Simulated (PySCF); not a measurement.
**Run report: C3H5AlS, NMR shielding calculation**

- system: C3H5AlS, SMILES C#CC[S][AlH2]
- method: GIAO WP04/pcSseg-2 NMR shielding, non-relativistic, gas phase (PySCF 2.14.0)

The geometry comes from this level: PBE0-D3(BJ)/def2-SVP. Figures and captions count atoms from 1; the log counts them from 0 in places.

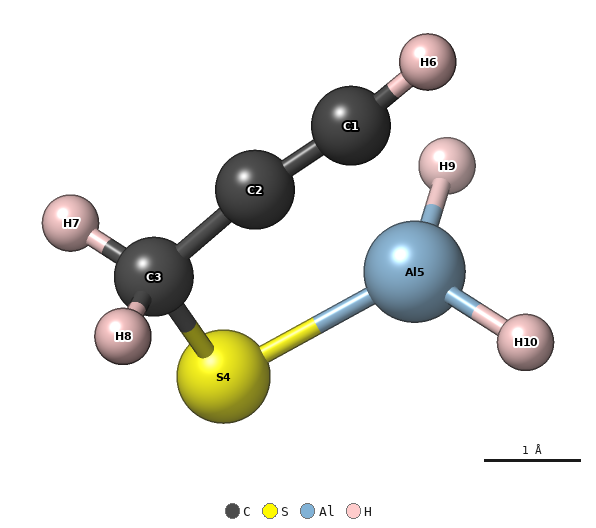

Figure 1. The input geometry (ball-and-stick view, seen at a tilt; atoms are numbered from 1 in the order of the input). Sticks mark near contacts. Bond lengths as drawn: Al–H 1.59 Å, Al–S 2.28 Å, C–C 1.22 to 1.45 Å, C–H 1.08 to 1.10 Å and C–S 1.85 Å.

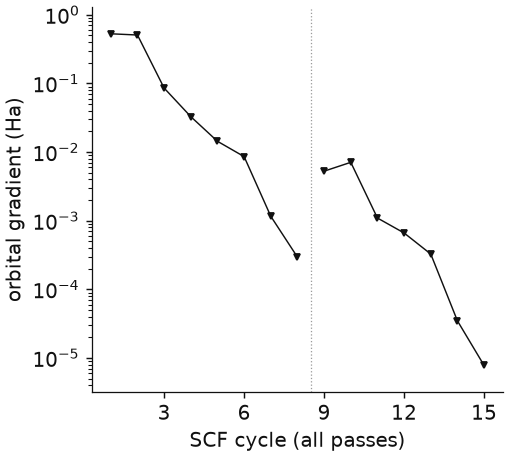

Figure 2. Convergence of the self-consistent field: orbital gradient against the SCF cycle. The dotted line marks the change from a coarse to the final integration grid. The first 8 cycles use a coarse grid, the final grid takes over at cycle 9, and the field converges after 15 cycles in all.

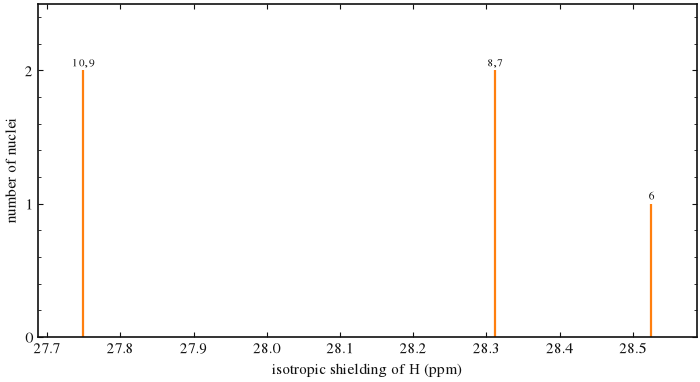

Figure 3. Isotropic shieldings of the hydrogen nuclei in this fixed geometry, labelled by atom number; shielding grows to the right, so chemical shift grows to the left. The least shielded is H10 (27.7 ppm), the most shielded H6 (28.5 ppm).

The input and output of the run follow.

**Input**
```
{"job": {"kind": "nmr", "xc": "WP04", "basis": "pcSseg-2", "pop": false}, "charge": 0, "multiplicity": 1}
C     -0.608974     1.347536     0.440587
C     -0.893581     0.173899     0.259572
C     -0.997571    -1.245717    -0.020875
S      0.685058    -1.766661    -0.570077
Al     1.465967     0.361917    -0.289029
H     -0.502641     2.402074     0.635711
H     -1.740116    -1.430811    -0.812134
H     -1.300669    -1.799636     0.880810
H      1.644088     1.256193    -1.591106
H      2.310704     0.657535     1.024709
```

The first line tells a small driver script what to run in PySCF; the rest is the geometry in Å.

Launch command:
```bash
OMP_NUM_THREADS=1 python <driver script> task.json out
```

**Output**
```
coarse grid: 9608 points
cycle   1  E = -767.6241324536  dE =  3.415e-01  |g| = 5.279e-01  |ddm| = 2.724e+00
cycle   2  E = -767.6258495877  dE = -1.717e-03  |g| = 5.066e-01  |ddm| = 1.214e+00
cycle   3  E = -767.6894720832  dE = -6.362e-02  |g| = 8.550e-02  |ddm| = 7.158e-01
cycle   4  E = -767.6911885658  dE = -1.716e-03  |g| = 3.280e-02  |ddm| = 1.450e-01
cycle   5  E = -767.6914430171  dE = -2.545e-04  |g| = 1.435e-02  |ddm| = 5.210e-02
cycle   6  E = -767.6914774057  dE = -3.439e-05  |g| = 8.582e-03  |ddm| = 1.495e-02
cycle   7  E = -767.6914959032  dE = -1.850e-05  |g| = 1.160e-03  |ddm| = 1.194e-02
cycle   8  E = -767.6914962193  dE = -3.161e-07  |g| = 2.949e-04  |ddm| = 2.399e-03
final grid: 84120 points
cycle   9  E = -767.7086772325  dE = -6.961e-05  |g| = 5.268e-03  |ddm| = 6.274e-02
cycle  10  E = -767.7086708244  dE =  6.408e-06  |g| = 7.086e-03  |ddm| = 1.385e-02
cycle  11  E = -767.7086839056  dE = -1.308e-05  |g| = 1.094e-03  |ddm| = 1.091e-02
cycle  12  E = -767.7086841242  dE = -2.186e-07  |g| = 6.626e-04  |ddm| = 2.707e-03
cycle  13  E = -767.7086842054  dE = -8.120e-08  |g| = 3.268e-04  |ddm| = 7.037e-04
cycle  14  E = -767.7086842335  dE = -2.814e-08  |g| = 3.477e-05  |ddm| = 2.913e-04
cycle  15  E = -767.7086842338  dE = -2.780e-10  |g| = 7.791e-06  |ddm| = 7.408e-05
converged SCF energy = -767.7086842338

GIAO shielding tensors (ppm)
atom      isotropic    diamagn.    paramagn.     s11        s22        s33       span
  0 C      100.879     269.888    -169.009     20.683     64.935    217.019    196.336
  1 C       77.884     267.318    -189.434    -38.978     -9.641    282.272    321.250
  2 C      154.355     241.707     -87.352    149.053    149.408    164.604     15.551
  3 S      607.824    1061.870    -454.046    385.096    561.466    876.909    491.812
  4 Al     426.574     796.162    -369.587    370.249    379.051    530.423    160.174
  5 H       28.525      31.404      -2.879     24.088     24.938     36.549     12.461
  6 H       28.318      27.583       0.735     23.440     26.352     35.163     11.724
  7 H       28.305      27.625       0.680     23.411     26.354     35.151     11.740
  8 H       27.752      30.567      -2.815     24.990     25.771     32.496      7.506
  9 H       27.747      30.551      -2.804     24.967     25.765     32.509      7.543
```

**Key numbers**

| quantity | value |
| --- | --- |
| outcome | converged |
| total energy | −767.708684 hartree |
| HOMO | −7.74 eV |
| LUMO | −3.28 eV |
| dipole moment | 3.16 D |
| isotropic shielding, C | 77.9 to 154.4 ppm |
| isotropic shielding, S | 607.8 ppm |
| isotropic shielding, Al | 426.6 ppm |
| isotropic shielding, H | 27.7 to 28.5 ppm |
| hardware | 1 CPU thread, shared host |
| wall time | 21 s |
| peak memory | 1 GiB |

Hardware used: one thread of AMD EPYC 7R43. The machine was shared with other jobs.
